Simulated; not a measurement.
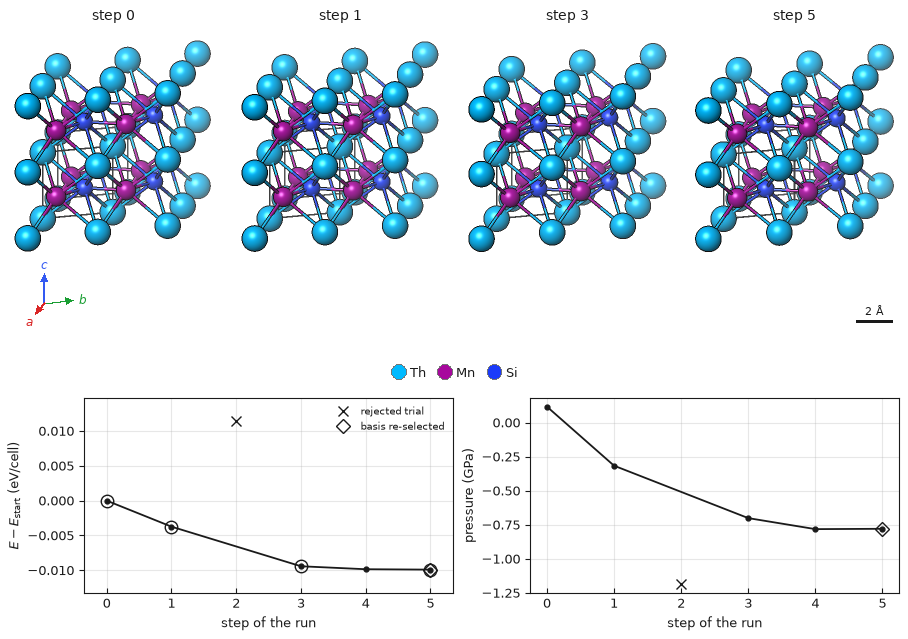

Frames of a relaxation of solid ThMnSi (built on the BaPtSb type) (coarse preliminary run), marked on the history of the run. A ball-and-stick model of the cell of the calculation, repeated 2 × 2 × 2 with one cell outlined, seen slightly off an axis.

Case: volume 19.801 Å^3/atom.

The calculation used DFT PBEsol, scalar-relativistic, plane waves, PAW. (plane-wave cutoff 420 eV; k-point mesh 6 × 6 × 4; occupations gaussian; smearing width 0.05 eV; collinear spin; cell relaxed at fixed volume; force threshold 0.04 eV/Å; at most 40 steps)

Q: Describe the path.

A: No atom moves by more than 0.005 Å relative to the cell. The drawn cell changes at constant volume: a = b 4.187 → 4.249 Å (+1.5 %), c 3.912 → 3.799 Å (−2.9 %). Among the contacts that change: Mn–Si 2.418 → 2.453 Å, Mn–Th 3.110 → 3.103 Å, Si–Th 3.110 → 3.103 Å. The space group stays P-6m2 (No. 187). Over 3 accepted moves (5 points after the start) the energy falls by 9.9 meV per cell of the calculation. All forces vanish by symmetry, so only the cell relaxes. Pressure: 0.12 GPa at the start and −0.78 GPa at the end. The line search rejected the trial step at point 2 of the run. The SCF was repeated once at an unchanged geometry on a basis and grid sized afresh for the cell, which shifted the energy by 0.1 meV per cell of the calculation at most. From step 0 to 1: energy −3.7 meV per cell of the calculation. From step 1 to 3: energy −5.7 meV per cell of the calculation. From step 3 to 5: energy −0.5 meV per cell of the calculation.

| step | E − E(0), meV/atom | pressure, GPa | note |
| --- | --- | --- | --- |
| 0 | 0.00 | 0.12 |  |
| 1 | -1.24 | -0.32 |  |
| 2 | 3.79 | -1.19 | rejected |
| 3 | -3.14 | -0.70 |  |
| 4 | -3.28 | -0.78 |  |
| 5 | -3.30 | -0.78 | same geometry, new basis |

Limits of the set-up: the k-point mesh is coarse for a cell with partly filled bands.

Cost: the PBEsol fixed-volume relaxation behind this (3 atoms in its input) took 15 s (wall time) on 4 threads of Arm Neoverse V2, with a peak memory of 0.44 GiB. Command: `dft run input.yaml --threads 4 --pin off --max-ram 4096MiB --backend cpu --events-out ev --progress --plain --runs-dir out`. The host was shared with other jobs. The program was a development build.
